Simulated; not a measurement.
# BeSnC: one candidate structure, part 3 of 3

Aim: relax BeSnC from this start, EuAgBi type (P6_3/mmc, No. 194), and see where it ends.

DFT PBE, scalar-relativistic, plane waves, PAW. Earlier steps stand in the parts before.

### Step 4. Relaxing cell and atoms

input.yaml reads:

```yaml
crystal:
  lattice:
    - [4.4256024703, 0.0, 0.0]
    - [-2.2128012351, 3.8326841663, 0.0]
    - [0.0, 0.0, 4.6722075714]
  atoms:
    - { symbol: Be, position: [0.0, 0.0, 0.0] }
    - { symbol: Be, position: [0.0, 0.0, 0.5] }
    - { symbol: Sn, position: [0.3333333333, 0.6666666667, 0.75] }
    - { symbol: Sn, position: [0.6666666667, 0.3333333333, 0.25] }
    - { symbol: C, position: [0.3333333333, 0.6666666667, 0.25] }
    - { symbol: C, position: [0.6666666667, 0.3333333333, 0.75] }
basis:
  ecutwfc: 420
kpoints:
  mp_grid: { grid: [12, 12, 8] }
hamiltonian:
  xc: pbe
scf:
  occupations: { method: gaussian, width: 0.1 }
output:
  forces: true
  stress: true
  eigenvalues: true
relax:
  adjacent_minimum: "off"
  f_tol: 0.01
  max_steps: 80
  cell: { stress_tol: 0.05 }
```

Launch:

```bash
> dft run input.yaml --threads 1 --pin off --max-ram 2560MiB --backend cpu --events-out ev --progress --plain --runs-dir out
```

Output:

```text
Warning: RAYON_NUM_THREADS=1 ignored (pool sized by the plan → 1); use --threads N
Engine: dft, aarch64-unknown-linux-gnu
Pseudopotentials: kind: paw
Pseudopotential: Be, paw, valence charge 2, recommended cutoff 420 eV (normal), Be.paw
Pseudopotential: Sn, paw, valence charge 14, recommended cutoff 420 eV (normal), Sn.paw
Pseudopotential: C, paw, valence charge 4, recommended cutoff 420 eV (normal), C.paw
Functional definition: PBE
  parameter kappa = 0.804
  parameter beta = 0.06672455060314922
  exchange = pbe_x(kappa = kappa, mu = beta*pi^2/3)
  correlation = pbe_c(beta = beta)
Crystal: 6 atoms, lattice volume = 79.250 Å³
Basis set: ecut = 420 eV, 1545 PW (Γ), exchange–correlation on 60×60×64 points (8 copies of the dense FFT grid, shifted against one another)
Bands: 26, of which v1, the nominal top of the filled ones, is band 20 counted from 1 (19 counted from 0)
Symmetry: 24 space group operations
Space group: P63/mmc (ITA 194), of the structure as read, at distance tolerance 4.3e-5 Å
k-points: 95 of 1152
Non-local potential: Be, projectors of the file, l = 0: 2, l = 1: 2, l = 2: 1
Non-local potential: Sn, projectors of the file, l = 0: 2, l = 1: 2, l = 2: 2, l = 3: 2
Non-local potential: C, projectors of the file, l = 0: 2, l = 1: 2, l = 2: 1
PAW form: soft (Blöchl's): semilocal exchange-correlation on the pseudo side does not see the compensation charge
PAW one-centre angular grid: Be, 110 points (default); XC on 64 Gauss nodes
PAW one-centre angular grid: Sn, 590 points (default); XC on 64 Gauss nodes
PAW one-centre angular grid: C, 110 points (default); XC on 64 Gauss nodes
Initial density: superposition of atomic densities (neutral atoms: chi_scale 0, normalization atom), corrected by the library's trained network
Initial wavefunctions: pseudopotential atomic-orbital guess
Functional: x = pbe(κ = 0.804, μ = 0.2195149727645171), c = pbe(β = 0.06672455060314922)
SCF iter   1: F=—  HF=-12726.470134 eV  |F-HF|=—  |Δ(HF+E_count)|=         —  Δρ=6.57e-3  dr2=5.03e-2  ethr=1.77e-3  ⟨swp⟩=6.4  Hψ=12695  notcnv=0
preconditioner: auto → Kerker (q_TF=auto, 2.434 Å⁻¹)  [metal: Δε(μ)=0.012 eV  Ē_g=15.984 eV  σ=0.100 eV  W_gap=0.07  n_scr=20 (ndim 8)  ℏωp=26.4 eV  f_vac=0.000  D(μ)=2.90/eV (n_scr^D=20)]
SCF iter   2: F=—  HF=-12726.457529 eV  |F-HF|=—  |Δ(HF+E_count)|=   1.26e-2  Δρ=1.84e-3  dr2=2.70e-3  ethr=1.26e-4  ⟨swp⟩=1.3  Hψ=3314  notcnv=0  defer=2
SCF iter   3: F=—  HF=-12726.457310 eV  |F-HF|=—  |Δ(HF+E_count)|=   2.20e-4  Δρ=8.94e-4  dr2=4.59e-4  ethr=6.76e-6  ⟨swp⟩=2.2  Hψ=3017  notcnv=0  defer=2
SCF iter   4: F=—  HF=-12726.457334 eV  |F-HF|=—  |Δ(HF+E_count)|=   2.49e-5  Δρ=1.70e-4  dr2=2.09e-5  ethr=1.15e-6  ⟨swp⟩=1.8  Hψ=2925  notcnv=0  defer=2
SCF iter   5: F=—  HF=-12726.457355 eV  |F-HF|=—  |Δ(HF+E_count)|=   2.08e-5  Δρ=4.10e-5  dr2=9.67e-7  ethr=5.23e-8  ⟨swp⟩=2.4  Hψ=4386  notcnv=0  defer=2
SCF iter   6: F=-12726.457355 eV  HF=-12726.457355 eV  |F-HF|=3.03e-8  |Δ(HF+E_count)|=   2.76e-7  Δρ=6.60e-6  dr2=4.71e-8  ethr=2.50e-10  ⟨swp⟩=8.4  Hψ=11441  notcnv=0
SCF 1 converged in 6 iterations: F = -12726.457355 eV  dr2 = 4.71e-8
relax step   1: F+E_penalty+E_count = -12726.45735545 eV  Δ(F+E_penalty+E_count) = +0.000e0 eV  max|allowed force component| = 1.542e-16 eV/Å  Δτ_max = 0.0000 Å  P = +0.091 GPa  Ω = 79.250 Å³  (6 SCF iters, dr2 threshold 1.00e-7 eV, accepted)
Crystal: 6 atoms, lattice volume = 79.724 Å³
Initial density: handed on by an earlier stage of this run
Initial wavefunctions: those handed on with the density
iter 1 solved again at ethr=8.52e-7 eV; its pass at ethr=3.10e-3 eV (dr2=3.41e-4 eV) is discarded
SCF iter   1: F=—  HF=-12726.460310 eV  |F-HF|=—  |Δ(HF+E_count)|=         —  Δρ=5.40e-4  dr2=3.34e-4  ethr=8.52e-7  ⟨swp⟩=2.4  Hψ=14014  notcnv=0
preconditioner: auto → Kerker (q_TF=auto, 2.432 Å⁻¹)  [metal: Δε(μ)=0.025 eV  Ē_g=15.939 eV  σ=0.100 eV  W_gap=0.14  n_scr=20 (ndim 8)  ℏωp=26.3 eV  f_vac=0.000  D(μ)=3.03/eV (n_scr^D=20)]
SCF iter   2: F=—  HF=-12726.460268 eV  |F-HF|=—  |Δ(HF+E_count)|=   4.20e-5  Δρ=3.10e-4  dr2=1.08e-4  ethr=8.36e-7  ⟨swp⟩=1.0  Hψ=2470  notcnv=0
SCF iter   3: F=—  HF=-12726.460247 eV  |F-HF|=—  |Δ(HF+E_count)|=   2.04e-5  Δρ=4.40e-5  dr2=1.69e-6  ethr=2.70e-7  ⟨swp⟩=2.0  Hψ=2934  notcnv=0
iter 4 did not close the SCF: its close was put off for the readings that it lacked (scf_convergence_deferred on its scf_iter line)
SCF iter   4: F=-12726.460247 eV  HF=-12726.460247 eV  |F-HF|=5.91e-8  |Δ(HF+E_count)|=   1.91e-7  Δρ=8.31e-6  dr2=7.78e-8  ethr=4.22e-9  ⟨swp⟩=2.0  Hψ=3415  notcnv=0
iter 5 did not close the SCF: its close was put off for the readings that it lacked (scf_convergence_deferred on its scf_iter line)
SCF iter   5: F=-12726.460247 eV  HF=-12726.460247 eV  |F-HF|=1.82e-11  |Δ(HF+E_count)|=   8.35e-9  Δρ=1.30e-6  dr2=9.96e-10  ethr=1.95e-10  ⟨swp⟩=2.0  Hψ=3330  notcnv=0
SCF iter   6: F=-12726.460247 eV  HF=-12726.460247 eV  |F-HF|=2.73e-11  |Δ(HF+E_count)|=  2.11e-10  Δρ=2.98e-7  dr2=5.79e-11  ethr=2.49e-12  ⟨swp⟩=1.1  Hψ=7465  notcnv=0
SCF 2 converged in 6 iterations: F = -12726.460247 eV  dr2 = 5.79e-11
relax step   2: F+E_penalty+E_count = -12726.46024719 eV  Δ(F+E_penalty+E_count) = -2.892e-3 eV  max|allowed force component| = 9.686e-17 eV/Å  Δτ_max = 0.0000 Å  P = -0.353 GPa  Ω = 79.724 Å³  energy of the carried Pulay correction = -4.511e-4 eV  (6 SCF iters, dr2 threshold 6.00e-7 eV, accepted)
Crystal: 6 atoms, lattice volume = 79.402 Å³
iter 1 solved again at ethr=3.88e-6 eV; its pass at ethr=3.10e-3 eV (dr2=1.55e-3 eV) is discarded
SCF iter   1: F=—  HF=-12726.462111 eV  |F-HF|=—  |Δ(HF+E_count)|=         —  Δρ=1.15e-3  dr2=1.62e-3  ethr=3.88e-6  ⟨swp⟩=1.6  Hψ=13247  notcnv=0
preconditioner: auto → Kerker (q_TF=auto, 2.434 Å⁻¹)  [metal: Δε(μ)=0.009 eV  Ē_g=15.961 eV  σ=0.100 eV  W_gap=0.05  n_scr=20 (ndim 8)  ℏωp=26.4 eV  f_vac=0.000  D(μ)=2.88/eV (n_scr^D=20)]
SCF iter   2: F=—  HF=-12726.461790 eV  |F-HF|=—  |Δ(HF+E_count)|=   3.21e-4  Δρ=6.94e-4  dr2=6.23e-4  ethr=3.88e-6  ⟨swp⟩=1.0  Hψ=2470  notcnv=0
SCF iter   3: F=—  HF=-12726.461588 eV  |F-HF|=—  |Δ(HF+E_count)|=   2.02e-4  Δρ=7.65e-5  dr2=8.03e-6  ethr=1.56e-6  ⟨swp⟩=2.0  Hψ=3221  notcnv=0
SCF iter   4: F=—  HF=-12726.461564 eV  |F-HF|=—  |Δ(HF+E_count)|=   2.44e-5  Δρ=1.80e-5  dr2=2.74e-7  ethr=2.01e-8  ⟨swp⟩=2.1  Hψ=3483  notcnv=0
iter 5 did not close the SCF: its close was put off for the readings that it lacked (scf_convergence_deferred on its scf_iter line)
SCF iter   5: F=-12726.461564 eV  HF=-12726.461564 eV  |F-HF|=9.17e-10  |Δ(HF+E_count)|=   6.93e-8  Δρ=6.34e-6  dr2=2.60e-8  ethr=6.86e-10  ⟨swp⟩=2.7  Hψ=4392  notcnv=0
SCF iter   6: F=-12726.461564 eV  HF=-12726.461564 eV  |F-HF|=2.00e-11  |Δ(HF+E_count)|=   1.14e-9  Δρ=1.01e-6  dr2=6.33e-10  ethr=6.50e-11  ⟨swp⟩=1.5  Hψ=6426  notcnv=0
SCF 3 converged in 6 iterations: F = -12726.461564 eV  dr2 = 6.33e-10
relax step   3: F+E_penalty+E_count = -12726.46156368 eV  Δ(F+E_penalty+E_count) = -1.316e-3 eV  max|allowed force component| = 2.344e-16 eV/Å  Δτ_max = 0.0000 Å  P = +0.313 GPa  Ω = 79.402 Å³  energy of the carried Pulay correction = -1.949e-5 eV  (6 SCF iters, dr2 threshold 6.00e-7 eV, accepted)
Crystal: 6 atoms, lattice volume = 79.586 Å³
iter 1 solved again at ethr=5.57e-7 eV; its pass at ethr=3.10e-3 eV (dr2=2.23e-4 eV) is discarded
SCF iter   1: F=—  HF=-12726.461841 eV  |F-HF|=—  |Δ(HF+E_count)|=         —  Δρ=4.63e-4  dr2=2.56e-4  ethr=5.57e-7  ⟨swp⟩=2.0  Hψ=12816  notcnv=0
preconditioner: auto → Kerker (q_TF=auto, 2.433 Å⁻¹)  [metal: Δε(μ)=0.016 eV  Ē_g=15.964 eV  σ=0.100 eV  W_gap=0.09  n_scr=20 (ndim 8)  ℏωp=26.3 eV  f_vac=0.000  D(μ)=2.93/eV (n_scr^D=20)]
SCF iter   2: F=—  HF=-12726.461777 eV  |F-HF|=—  |Δ(HF+E_count)|=   6.46e-5  Δρ=2.71e-4  dr2=9.30e-5  ethr=5.57e-7  ⟨swp⟩=1.0  Hψ=2471  notcnv=0
SCF iter   3: F=—  HF=-12726.461746 eV  |F-HF|=—  |Δ(HF+E_count)|=   3.03e-5  Δρ=3.23e-5  dr2=1.82e-6  ethr=2.33e-7  ⟨swp⟩=2.0  Hψ=3201  notcnv=0
iter 4 did not close the SCF: its close was put off for the readings that it lacked (scf_convergence_deferred on its scf_iter line)
SCF iter   4: F=-12726.461746 eV  HF=-12726.461746 eV  |F-HF|=2.72e-8  |Δ(HF+E_count)|=   5.68e-7  Δρ=6.91e-6  dr2=3.66e-8  ethr=4.54e-9  ⟨swp⟩=2.0  Hψ=3377  notcnv=0
iter 5 did not close the SCF: its close was put off for the readings that it lacked (scf_convergence_deferred on its scf_iter line)
SCF iter   5: F=-12726.461746 eV  HF=-12726.461746 eV  |F-HF|=3.07e-10  |Δ(HF+E_count)|=   1.35e-8  Δρ=2.67e-6  dr2=4.62e-9  ethr=9.16e-11  ⟨swp⟩=2.1  Hψ=4129  notcnv=0
SCF iter   6: F=-12726.461746 eV  HF=-12726.461746 eV  |F-HF|=3.82e-11  |Δ(HF+E_count)|=  6.91e-11  Δρ=4.63e-7  dr2=1.42e-10  ethr=1.16e-11  ⟨swp⟩=1.0  Hψ=7118  notcnv=0
SCF 4 converged in 6 iterations: F = -12726.461746 eV  dr2 = 1.42e-10
relax step   4: F+E_penalty+E_count = -12726.46174575 eV  Δ(F+E_penalty+E_count) = -1.821e-4 eV  max|allowed force component| = 4.780e-16 eV/Å  Δτ_max = 0.0000 Å  P = -0.011 GPa  Ω = 79.586 Å³  energy of the carried Pulay correction = -2.452e-4 eV  (6 SCF iters, dr2 threshold 6.00e-7 eV, accepted)
Initial wavefunctions: pseudopotential atomic-orbital guess (no wavefunctions were taken with the density)
iter 1 solved again at ethr=3.46e-7 eV; its pass at ethr=3.10e-3 eV (dr2=1.38e-4 eV) is discarded
SCF iter   1: F=—  HF=-12726.462091 eV  |F-HF|=—  |Δ(HF+E_count)|=         —  Δρ=3.20e-5  dr2=8.86e-8  ethr=3.46e-7  ⟨swp⟩=2.9  Hψ=18003  notcnv=0
eigensolver tolerance schedule: the retry pair's looser diagonalisation over-reported the residual by 1558.34 of it (diagonalisation noise at 0.21 of the residual, at the tolerance the schedule requests for it); recorded, not acted on — ethr = c·dr2/N_el stays at c = 1.0e-1
preconditioner: auto → Kerker (q_TF=auto, 2.433 Å⁻¹)  [metal: Δε(μ)=0.019 eV  Ē_g=15.958 eV  σ=0.100 eV  W_gap=0.10  n_scr=20 (ndim 8)  ℏωp=26.3 eV  f_vac=0.000  D(μ)=2.93/eV (n_scr^D=20)]
SCF iter   2: F=—  HF=-12726.462078 eV  |F-HF|=—  |Δ(HF+E_count)|=   1.28e-5  Δρ=1.74e-5  dr2=2.58e-8  ethr=2.22e-10  ⟨swp⟩=2.9  Hψ=4805  notcnv=0
SCF iter   3: F=—  HF=-12726.462079 eV  |F-HF|=—  |Δ(HF+E_count)|=   1.57e-7  Δρ=1.62e-6  dr2=3.50e-10  ethr=6.46e-11  ⟨swp⟩=2.0  Hψ=3436  notcnv=0
iter 4 did not close the SCF: its close was put off for the readings that it lacked (scf_convergence_deferred on its scf_iter line)
SCF iter   4: F=-12726.462079 eV  HF=-12726.462079 eV  |F-HF|=3.82e-11  |Δ(HF+E_count)|=   1.15e-9  Δρ=3.02e-7  dr2=5.96e-11  ethr=1.00e-12  ⟨swp⟩=2.3  Hψ=4299  notcnv=0
iter 5 did not close the SCF: its close was put off for the readings that it lacked (scf_convergence_deferred on its scf_iter line)
SCF iter   5: F=-12726.462079 eV  HF=-12726.462079 eV  |F-HF|=5.46e-12  |Δ(HF+E_count)|=  5.46e-12  Δρ=8.30e-8  dr2=6.19e-12  ethr=1.00e-12  ⟨swp⟩=1.0  Hψ=2470  notcnv=0
iter 6 did not close the SCF: its close was put off for the readings that it lacked (scf_convergence_deferred on its scf_iter line)
SCF iter   6: F=-12726.462079 eV  HF=-12726.462079 eV  |F-HF|=1.82e-12  |Δ(HF+E_count)|=  1.82e-12  Δρ=2.84e-8  dr2=1.16e-12  ethr=1.00e-12  ⟨swp⟩=1.0  Hψ=2470  notcnv=0
iter 7 did not close the SCF: its close was put off for the readings that it lacked (scf_convergence_deferred on its scf_iter line)
SCF iter   7: F=-12726.462079 eV  HF=-12726.462079 eV  |F-HF|=5.46e-12  |Δ(HF+E_count)|=  7.28e-12  Δρ=5.98e-9  dr2=4.99e-14  ethr=1.00e-12  ⟨swp⟩=1.0  Hψ=2470  notcnv=0
SCF iter   8: F=-12726.462079 eV  HF=-12726.462079 eV  |F-HF|=1.82e-12  |Δ(HF+E_count)|=  3.64e-12  Δρ=9.50e-10  dr2=8.54e-16  ethr=1.00e-12  ⟨swp⟩=2.1  Hψ=5744  notcnv=0
SCF 5 converged in 8 iterations: F = -12726.462079 eV  dr2 = 8.54e-16
relax step   5: F+E_penalty+E_count = -12726.46207851 eV  Δ(F+E_penalty+E_count) = -3.328e-4 eV  max|allowed force component| = 5.050e-16 eV/Å  Δτ_max = 0.0000 Å  P = -0.003 GPa  Ω = 79.586 Å³  stress off target by 4.17e-2 GPa  SCF on the basis re-selected at this cell (its energy is not comparable with the rows above)  (8 SCF iters)
basis re-selected at this cell: Δ(F+E_penalty+E_count) = -3.328e-4 eV, ΔP = +0.007 GPa vs the last step (what re-selecting the basis moved, of the pressure what is left beyond the Pulay correction that the steps carried, after the strain that the cell walked since its last selection, with what the two solves' SCF thresholds leave and, on support functions, any second-order correction that the steps lacked; it is no measure of the basis error at this ecutwfc). This SCF's stress stands 4.17e-2 GPa from its target on what of the cell is left free (relax.cell.stress_tol is 5.00e-2 GPa) and its largest allowed force component is 5.05e-16 eV/Å (relax.f_tol is 1.00e-2 eV/Å): within both
SCF converged after 8 iterations
Free energy (F): -12726.462079 eV
Harris-Foulkes:  -12726.462079 eV  (|F-HF|=1.82e-12)
Internal energy: -12726.447429 eV  (E = F + TS)
E sigma→0 (E₀):  -12726.454754 eV
Entropy (-TS):   -0.014650 eV (-2.442 meV/atom)
Fermi energy:    11.239165 eV
--- Per-component energies (eV) ---
  E_band       = -93.476897
  E_kinetic    = 572.712015
  E_local      = -1918.492065  (includes V_loc(G=0)·N_el)
  E_nonlocal   = 2.418496
  E_hartree    = 1164.200806
  E_xc         = -894.328529
  E_vxc        = -345.121240  (∫ρ·V_xc dr)
  E_paw        = -8594.014693  (= ΣΔE_a)
  E_vpaw       = -733.395720  (= ΣTr[D̂ρ^β])
  E_aug_tail   = 0.000005  (compensation charges beyond the density's cutoff)
  E_ewald      = -3058.943464
  E_smearing   = -0.014650  (= −TS)
  E_closure    = 0.000000  (closes the sum)
  Σ components = -12726.462079   (vs F -12726.462079, Δ=0.00e0)
--- Forces (eV/Å), atoms counted from 1 ---
  atom   1  Be     0.00000000     0.00000000     0.00000000
  atom   2  Be     0.00000000    -0.00000000     0.00000000
  atom   3  Sn     0.00000000    -0.00000000     0.00000000
  atom   4  Sn    -0.00000000     0.00000000    -0.00000000
  atom   5  C     -0.00000000     0.00000000    -0.00000000
  atom   6  C      0.00000000    -0.00000000     0.00000000
  max |Σ_I F_I| component: 9.25e-17 eV/Å
--- Stress (GPa, compression-positive) ---
        0.015900      -0.000000       0.000000
       -0.000000       0.015900      -0.000000
        0.000000      -0.000000      -0.041658
  P = ⅓ Tr σ = -0.0033 GPa (-0.033 kbar)
--- Band table (eV; the first three rows and the last of 95) ---
  k-point 0: bands = ["-10.5102", "-10.4173", "-10.4173", "-10.3909", "-10.3909", "-10.3847", "-10.3847", "-10.3544", "-10.3045", "-10.3045", "-2.7693", "2.0614", "4.7853", "5.7340", "7.2105", "7.2105", "7.9260", "8.6186", "8.6186", "8.9704", "11.4504", "11.4504", "12.6026", "12.7746", "15.2203", "15.2203"]
  k-point 1: bands = ["-10.5013", "-10.4285", "-10.4285", "-10.3918", "-10.3918", "-10.3758", "-10.3758", "-10.3570", "-10.3025", "-10.3025", "-2.6737", "1.6161", "4.4837", "6.7229", "7.3156", "7.3156", "7.4066", "8.7049", "8.7049", "9.3124", "11.2329", "11.2329", "12.5722", "12.9905", "13.8486", "13.8486"]
  k-point 2: bands = ["-10.4772", "-10.4406", "-10.4406", "-10.4083", "-10.4083", "-10.3660", "-10.3520", "-10.3520", "-10.3003", "-10.3003", "-2.3849", "0.6577", "4.4616", "6.5750", "7.6222", "7.6222", "8.3786", "8.9300", "8.9300", "9.7288", "10.7217", "10.7217", "12.2204", "12.5958", "12.5958", "13.9858"]
  k-point 94: bands = ["-10.4080", "-10.4080", "-10.3952", "-10.3952", "-10.3846", "-10.3846", "-10.3635", "-10.3635", "-10.3518", "-10.3518", "0.2296", "0.2296", "2.3280", "2.3280", "4.9610", "4.9610", "10.4140", "10.4140", "11.3771", "11.3771", "12.1323", "12.1323", "14.6238", "14.6238", "16.2005", "16.2005"]
--- Relaxed structure (4 steps of the walk, 4 accepted, 1 SCFs on fresh bases) ---
  F+E_penalty+E_count = -12726.46207851 eV   max|allowed force component| = 5.050e-16 eV/Å   (the final SCF, on the basis selected at the relaxed cell)
  cell:  # Å, volume = 79.5857 Å³
    - [4.454959302447407, -2.9059091225506295e-11, 1.2576480773323196e-30]
    - [-2.2274796511985384, 3.858107928759787, -1.6444585829581692e-19]
    - [1.9831725950999503e-32, -2.0046660535317987e-19, 4.630381050736863]
  atoms:
    - { symbol: Be, position: [1.044721757586194e-34, 6.630229508252029e-35, 1.336461596824335e-35] }
    - { symbol: Be, position: [1.5949107351956797e-34, -6.018531076210112e-35, 0.5000000000000001] }
    - { symbol: Sn, position: [0.3333333333333333, 0.6666666666666665, 0.7500000000000001] }
    - { symbol: Sn, position: [0.6666666666666667, 0.3333333333333333, 0.25000000000000006] }
    - { symbol: C, position: [0.3333333333333333, 0.6666666666666665, 0.25000000000000006] }
    - { symbol: C, position: [0.6666666666666667, 0.3333333333333333, 0.7500000000000001] }
```

Wall time 55 s (1 thread of Arm Neoverse V2, shared host); peak memory 0.45 GiB.

Step by step:

| step | E - E(step 1) (eV/cell) | largest force component (eV/Å) | pressure (GPa) | volume (Å³) |
| --- | --- | --- | --- | --- |
| 1 | 0.0000 | 0.0000 | 0.09 | 79.25 |
| 2 | -0.0029 | 0.0000 | -0.35 | 79.72 |
| 3 | -0.0042 | 0.0000 | 0.31 | 79.40 |
| 4 | -0.0044 | 0.0000 | -0.01 | 79.59 |
| 5 | -0.0047 | 0.0000 | 0.00 | 79.59 |

Step 1 is the start. Step 5 repeats the geometry before it on a plane-wave basis chosen anew for that cell, so its energy need not be comparable with the rows above.

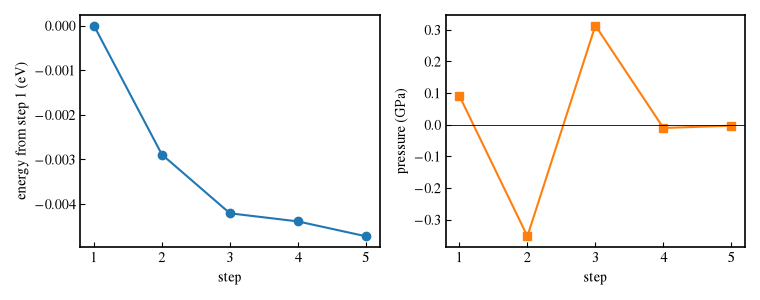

Energy and pressure along the relaxation.

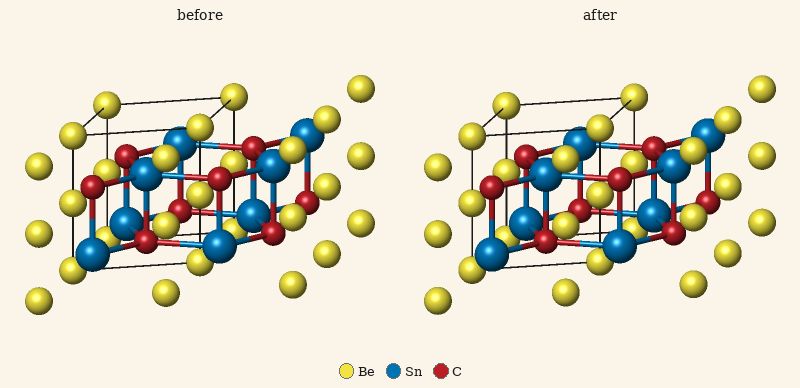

The structure before (left) and after (right) the relaxation, drawn at the same scale. The change is too small to see at this scale.

|  | before | after | change |
| --- | --- | --- | --- |
| a (Å) | 4.426 | 4.455 | +0.7 % |
| b (Å) | 4.426 | 4.455 | +0.7 % |
| c (Å) | 4.672 | 4.630 | -0.9 % |
| volume (Å³/atom) | 13.21 | 13.26 | +0.4 % |
| shortest distance (Å) | 2.336 | 2.315 | -0.9 % |
| space group (0.01 Å) | P6_3/mmc | P6_3/mmc | same |

The run keeps the 24 symmetry operations of the start, so it could not have lowered the symmetry.

### Step 5. Results

This closing draws on all 3 parts. Changes of volume or cell count from the first structure of part 1.

Formation energies count from the elements, computed with the same settings in runs not shown here.

```
                          quantity                                                                       value
                              cell  a = 4.455 Å, b = 4.455 Å, c = 4.630 Å, α = 90.00°, β = 90.00°, γ = 120.00°
                       space group                                                          P6_3/mmc (No. 194)
                            volume                                                               13.26 Å³/atom
                   gap on the mesh                                                                none (metal)
formation energy from the elements                                                              +1.565 eV/atom
```

What this shows: The space group stayed P6_3/mmc, and from the first guess the volume went from 13.77 to 13.26 Å³/atom. The formation energy of +1.56 eV/atom is positive, so the elements lie lower than this structure; another structure of the compound can lie lower.
